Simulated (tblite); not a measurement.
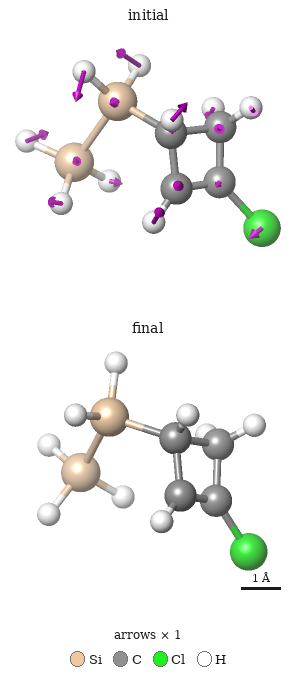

The structure of C4H9ClSi2 before (top) and after (bottom) a relaxation, at one scale. The purple arrows give the displacements, at their true length.

Style: ball-and-stick. Shown at a tilt.

The calculation used GFN2-xTB geometry optimisation, gas phase in tblite 0.8.0. 

**Describe what moved and what it gained.**

After 118 geometry steps the energy has fallen by 15.7 kcal/mol. The largest move after the best rigid fit is that of an H atom, 1.14 Å. By element the largest moves are H 1.14 Å, Cl 0.47 Å, C 0.45 Å, Si 0.38 Å. Some distances before and after: Si–Si 2.217 → 2.313 Å, C–Cl 1.782 → 1.712 Å, C–C 1.428 → 1.498 Å, C–C 1.494 → 1.554 Å. Bond angles that change, for instance: Si–Si–H 107.6° → 114.8°, Si–Si–H 105.9° → 113.0°, Si–C–C 108.4° → 115.2°. Among other motions, torsion angles change about C–Si by about 45°, Si–Si by about 40°. Cost: 1 s on 1 thread of Arm Neoverse V1, with other jobs on the host.
